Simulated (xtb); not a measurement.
# GFN-FF run of [VH4S4]− ([V(SH)4]-)

Aim: the energy change on altering one bond length of [VH4S4]− ([V(SH)4]-) at GFN-FF, from 2 runs. 

The calculation is run with xtb 6.7.1.

4 further runs of the same task are left out: 4 set aside as unsound or not needed.

### Step 1. The molecule

The species is [VH4S4]− (9 atoms), meant as a triplet with charge -1. As SMILES, `[SH][V-]([SH])([SH])[SH]`. Geometry: a GFN2-xTB relaxation, a rough one for these elements and not checked as a minimum. This is one conformer, not always the lowest.

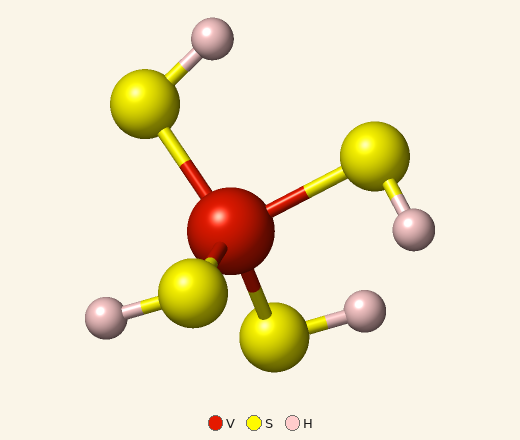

Viewed from a chosen angle; vanadium red, sulfur yellow, hydrogen pink.

### Step 2. Energy and gradient at GFN-FF

.CHRG

```
-1
```

.UHF

```
2
```

in.coord

```
$coord angs
     0.1783600    -0.3108400     0.1486600  V
     0.2125900    -0.2366500     2.3975500  S
    -0.3281000     0.9645900     2.5517800  H
     2.1719600    -0.1679600    -0.8507000  S
     2.5923900    -1.3243700    -0.3272100  H
    -0.8293800     1.7306900    -0.2511700  S
    -0.5454300     1.7334600    -1.5515000  H
    -1.2933100    -1.6626800    -0.8686500  S
    -2.1590900    -0.7262300    -1.2487500  H
$end
```

Launch:

```bash
$ xtb in.coord --gfnff --grad | tee out.txt
```

Standard output:

```text
* xtb version 6.7.1
[...]
         ::                     SUMMARY                     ::
         :::::::::::::::::::::::::::::::::::::::::::::::::::::
         :: total energy              -1.999783373612 Eh    ::
         :: gradient norm              0.028536474804 Eh/a0 ::
         ::.................................................::
         :: bond energy               -0.818788343238 Eh    ::
         :: angle energy               0.002576520270 Eh    ::
         :: torsion energy             0.002202809165 Eh    ::
         :: repulsion energy           0.027175127720 Eh    ::
         :: electrostat energy        -1.204633109467 Eh    ::
         :: dispersion energy         -0.007950133488 Eh    ::
         :: HB energy                 -0.000012827378 Eh    ::
         :: XB energy                  0.000000000000 Eh    ::
         :: bonded atm energy         -0.000353417194 Eh    ::
         :: external energy            0.000000000000 Eh    ::
         :: add. restraining           0.000000000000 Eh    ::
         :: total charge              -1.000000000000 e     ::
[...]
molecular dipole:
                 x           y           z       tot (Debye)
 q only:       -0.203       0.228      -0.263       1.023
           -------------------------------------------------
          | TOTAL ENERGY               -1.999783373612 Eh   |
          | GRADIENT NORM               0.028536474804 Eh/α |
           -------------------------------------------------
########################################################################
[WARNING] Runtime exception occurred
-1- gfnff_setup: Could not read topology file.
########################################################################
[...]
```

Standard error:

```text
normal termination of xtb
```

Wall time 0.052 s (1 thread of Intel Xeon Platinum 8259CL at 2.50GHz (Skylake/Cascade Lake), shared host).

### Step 3. The distorted shape at the same level

input.inp

```
$chrg -1
$spin 2
$end
```

geom.xyz

```xyz
9
H4S4V
V      0.30822500    -0.45130500     0.20567400
S      0.34245500    -0.37711500     2.45456400
H     -0.19823500     0.82412500     2.60879400
S      2.30182500    -0.30842500    -0.79368600
H      2.72225500    -1.46483500    -0.27019600
S     -0.69951500     1.59022500    -0.19415600
H     -0.41556500     1.59299500    -1.49448600
S     -1.16344500    -1.80314500    -0.81163600
H     -2.15909000    -0.72623000    -1.24875000
```

Launch:

```bash
$ xtb geom.xyz --input input.inp --gff --grad > out.txt 2> xtb.err
```

Standard output:

```text
* xtb version 6.7.1
[...]
         ::                     SUMMARY                     ::
         :::::::::::::::::::::::::::::::::::::::::::::::::::::
         :: total energy              -1.988606811657 Eh    ::
         :: gradient norm              0.082753084027 Eh/a0 ::
         ::.................................................::
         :: bond energy               -0.804148398439 Eh    ::
         :: angle energy               0.002492442031 Eh    ::
         :: torsion energy             0.002053841957 Eh    ::
         :: repulsion energy           0.023286916525 Eh    ::
         :: electrostat energy        -1.204014338757 Eh    ::
         :: dispersion energy         -0.007939487634 Eh    ::
         :: HB energy                 -0.000009214610 Eh    ::
         :: XB energy                  0.000000000000 Eh    ::
         :: bonded atm energy         -0.000328572729 Eh    ::
         :: external energy            0.000000000000 Eh    ::
         :: add. restraining           0.000000000000 Eh    ::
         :: total charge              -1.000000000000 e     ::
[...]
molecular dipole:
                 x           y           z       tot (Debye)
 q only:       -0.401       0.474      -0.347       1.807
           -------------------------------------------------
          | TOTAL ENERGY               -1.988606811657 Eh   |
          | GRADIENT NORM               0.082753084027 Eh/α |
           -------------------------------------------------
########################################################################
[WARNING] Runtime exception occurred
-1- gfnff_setup: Could not read topology file.
########################################################################
[...]
```

Standard error:

```text
normal termination of xtb
```

It took 0.03 s on 1 thread of Intel Xeon Platinum 8259CL at 2.50GHz (Skylake/Cascade Lake), shared host.

### Step 4. Results

Level: GFN-FF.

| quantity | value |
| --- | --- |
| first shape: steric energy (arbitrary zero) | -1.99978 Eh |
| first shape: dispersion energy | -20.87 kJ/mol |
| first shape: largest force on an atom | 1.015 eV/Å |
| distorted shape: steric energy (arbitrary zero) | -1.98861 Eh |
| distorted shape: dispersion energy | -20.85 kJ/mol |
| distorted shape: largest force on an atom | 2.964 eV/Å |
| energy change with the S8–H9 bond stretched from 1.331 to 1.530 Å | 0.304 eV |

In words: With the S8–H9 bond stretched from 1.331 to 1.530 Å the energy rises by 0.30 eV (29.3 kJ/mol). The first shape isn't relaxed at this level, so the change isn't measured from a minimum. The largest force (first shape) is 1.01 eV/Å: the shape isn't a stationary point for this species at this level.
